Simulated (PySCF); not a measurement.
**BSi3H8Cl: core-level calculation**

The run: core-level calculation of BSi3H8Cl. Method and program: delta-SCF UKS HF, pcX-2 on the ionised atom, pcseg-1 elsewhere, spin-free X2C (PySCF 2.14.0).

Figures and captions count atoms from 1; the log counts them from 0 in places.

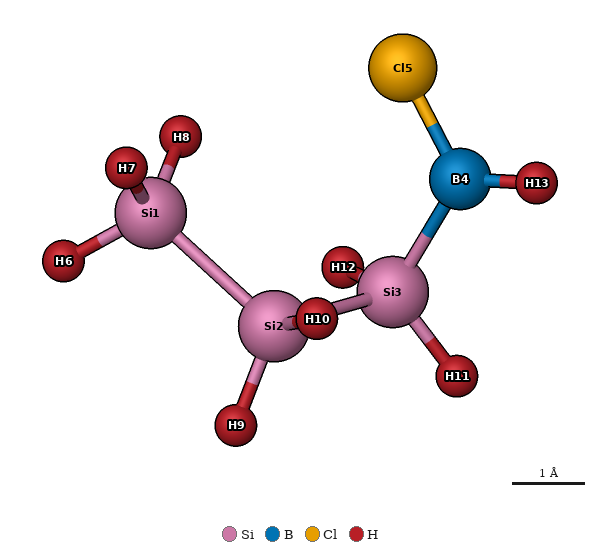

Figure 1. The structure as given in the input (ball-and-stick view, seen at a tilt; atoms are numbered from 1 in the order of the input). Bond lengths as drawn: B–Cl 1.75 Å, B–H 1.21 Å, B–Si 2.01 Å, H–Si 1.49 to 1.50 Å and Si–Si 2.36 Å.

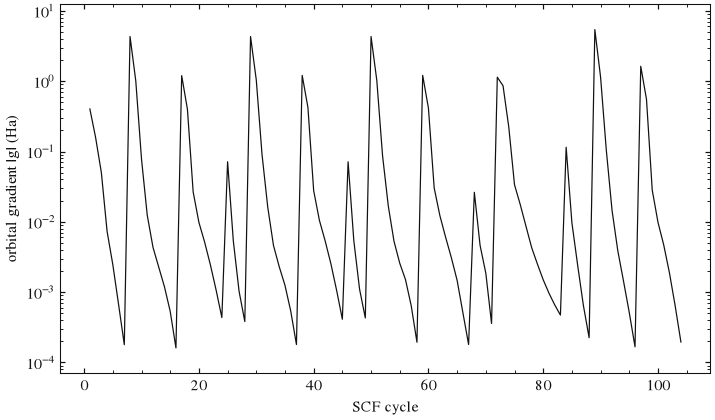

Figure 2. Convergence of the self-consistent field: orbital gradient |g| against the SCF cycle. All cycles printed in the log are drawn one after another.

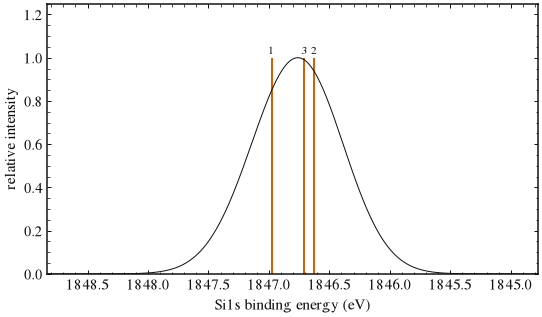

Figure 3. Si1s binding energies by ΔSCF of the atoms computed, labelled by atom number, with a Gaussian envelope of 0.8 eV full width. They run from 1846.63 eV (atom 2) to 1846.98 eV (atom 1).

The input and output of the run follow.

Input
```
{"job": {"kind": "xps", "xc": "HF"}, "charge": 0, "multiplicity": 1}
Si    -2.098415     0.706414     0.042975
Si    -0.614254    -1.057131     0.529674
Si     1.319660    -0.756170    -0.784759
B      2.289654     0.708932     0.189601
Cl     1.661715     2.340715     0.123393
H     -3.283342     0.173651    -0.697764
H     -2.572296     1.365951     1.298279
H     -1.422577     1.727763    -0.812353
H     -1.261892    -2.377571     0.251365
H     -0.232539    -1.022357     1.977685
H      2.108273    -2.022917    -0.886820
H      0.871819    -0.330849    -2.149053
H      3.241141     0.533806     0.912287
```

The first line tells a small driver script what to run in PySCF; the rest is the geometry in Å.

Launched with:
```bash
OMP_NUM_THREADS=1 python <driver script> task.json out
```

Log
```
ground state, core basis on atom 0 (Si), 168 functions
  cycle   1  E = -1358.46227051  |g| = 4.03e-01
  cycle   2  E = -1358.53631024  |g| = 1.58e-01
  cycle   3  E = -1358.54630183  |g| = 5.03e-02
  cycle   4  E = -1358.54790416  |g| = 7.32e-03
  cycle   5  E = -1358.54795048  |g| = 2.46e-03
  cycle   6  E = -1358.54795575  |g| = 6.71e-04
  cycle   7  E = -1358.54795630  |g| = 1.79e-04
  E(ground) = -1358.54795630 Eh
hole in Si 1s of atom 0
  cycle   1  E = -1289.60847401  |g| = 4.32e+00
  cycle   2  E = -1290.56953285  |g| = 1.01e+00
  cycle   3  E = -1290.67092137  |g| = 7.78e-02
[... 84 cycles left out ...]
  cycle   7  E = -1254.66939277  |g| = 5.12e-04
  cycle   8  E = -1254.66939338  |g| = 1.67e-04
  E(ion) = -1254.66939338 Eh   <S^2> = 0.7527   hole on atom = 1.000   binding energy = 2829.931 eV
hole in Cl 2p of atom 4
  cycle   1  E = -1350.62966678  |g| = 1.63e+00
  cycle   2  E = -1351.03585487  |g| = 5.52e-01
  cycle   3  E = -1351.08190817  |g| = 2.83e-02
  cycle   4  E = -1351.08247288  |g| = 9.88e-03
  cycle   5  E = -1351.08257687  |g| = 4.70e-03
  cycle   6  E = -1351.08260574  |g| = 1.88e-03
  cycle   7  E = -1351.08261231  |g| = 6.37e-04
  cycle   8  E = -1351.08261318  |g| = 1.95e-04
  E(ion) = -1351.08261318 Eh   <S^2> = 0.7579   hole on atom = 1.001   binding energy = 206.394 eV
  2p3/2 = 205.841 eV   2p1/2 = 207.447 eV
```

Summary

| quantity | value |
| --- | --- |
| outcome | converged |
| hardware | 1 CPU thread, shared host |
| wall time | 55 s |
| peak memory | 0.66 GiB |

Hardware: one thread of Arm Neoverse V1. The machine was shared with other jobs.
